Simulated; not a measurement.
# YLu2F: one candidate of a structure search

Aim: relax a trial structure of YLu2F and see where it ends.

Program: an electronic-structure code. Level of theory: DFT PBE, scalar-relativistic, plane waves, PAW. These are calculated values, not measurements.

## Step 1: The structure to begin with

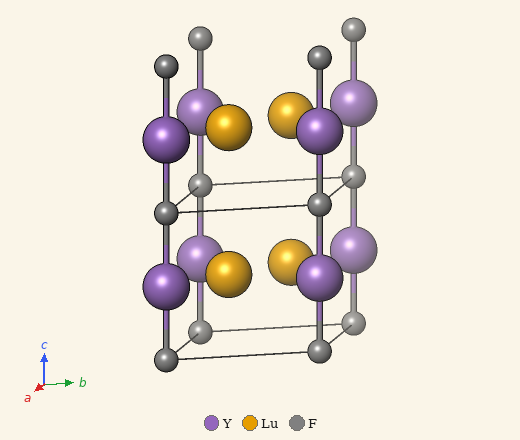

Start, viewed slightly off an axis; yttrium purple, lutetium amber, fluorine grey. 1×1×2 cells are drawn. Atoms on the faces are drawn again on the opposite ones.

As a file:

```xyz
4
Lattice="4.8295 0.0000 0.0000 -2.4148 4.1825 0.0000 0.0000 0.0000 4.4750" Properties=species:S:1:pos:R:3 pbc="T T T"
Y     0.0000    0.0000    2.2375
Lu    0.0000    2.7883    2.2375
Lu    2.4148    1.3942    2.2375
F     0.0000    0.0000    0.0000
```

The cell is invented: random cell by space group and Wyckoff sites (P6/mmm, No. 191). Its size is a rough estimate.

## Step 2: Probe: one point on a coarse mesh

Contents of input.yaml:

```yaml
crystal:
  lattice:
    - [4.82953699, 0.0, 0.0]
    - [-2.4147685, 4.18250172, 0.0]
    - [0.0, 0.0, 4.47496444]
  atoms:
    - { symbol: "Y", position: [0.0, 0.0, 0.5] }
    - { symbol: Lu, position: [0.33333333, 0.66666667, 0.5] }
    - { symbol: Lu, position: [0.66666667, 0.33333333, 0.5] }
    - { symbol: F, position: [0.0, 0.0, 0.0] }
basis:
  ecutwfc: 420
kpoints:
  mp_grid: { grid: [6, 6, 4] }
hamiltonian:
  xc: pbe
scf:
  occupations: { method: gaussian, width: 0.1 }
  lower_state_search: "off"
output:
  forces: true
  stress: true
  eigenvalues: true
```

Command:

```bash
> dft run input.yaml --threads 1 --pin off --max-ram 2560MiB --backend cpu --events-out ev --progress --plain --runs-dir out
```

Output (excerpt; [...] marks lines left out):

```text
Warning: RAYON_NUM_THREADS=1 ignored (pool sized by the plan → 1); use --threads N
[...]
Pseudopotentials: kind: paw
Pseudopotential: Y, paw, valence charge 11, recommended cutoff 420 eV (normal), Y.paw
Pseudopotential: Lu, paw, valence charge 25, recommended cutoff 420 eV (normal), Lu.paw
Pseudopotential: F, paw, valence charge 7, recommended cutoff 420 eV (normal), F.paw
Functional definition: PBE
[...]
Crystal: 4 atoms, lattice volume = 90.392 Å³
Basis set: ecut = 420 eV, 1719 PW (Γ), exchange–correlation on 72×72×60 points (8 copies of the dense FFT grid, shifted against one another)
Bands: 41, of which v1, the nominal top of the filled ones, is band 34 counted from 1 (33 counted from 0)
Symmetry: 24 space group operations
[...]
SCF converged after 10 iterations
Free energy (F): -34116.487457 eV
[...]
E sigma→0 (E₀):  -34116.468733 eV
Entropy (-TS):   -0.037449 eV (-9.362 meV/atom)
Fermi energy:    12.748051 eV
[...]
--- Forces (eV/Å), atoms counted from 1 ---
  atom   1  Y      0.00000000    -0.00000000     0.00000000
  atom   2  Lu     0.00000000    -0.00000000     0.00000000
  atom   3  Lu    -0.00000000     0.00000000     0.00000000
  atom   4  F      0.00000000     0.00000000     0.00000000
[...]
--- Stress (GPa, compression-positive) ---
       34.409147       0.000000       0.000000
        0.000000      34.409147       0.000000
        0.000000       0.000000      -2.884272
  P = ⅓ Tr σ = 21.9780 GPa (219.780 kbar)
--- Band table (eV; the first three rows and the last of 21) ---
[...]
```

It took 8.1 s on 1 thread of Arm Neoverse V1, shared host; peak memory 0.39 GiB.

The probe gives pressure 22.0 GPa, largest force 0.00 eV/Å, gap on this mesh none (metal). A guess like this is first relaxed loosely on the coarse mesh.

[end of part 1 of 3]
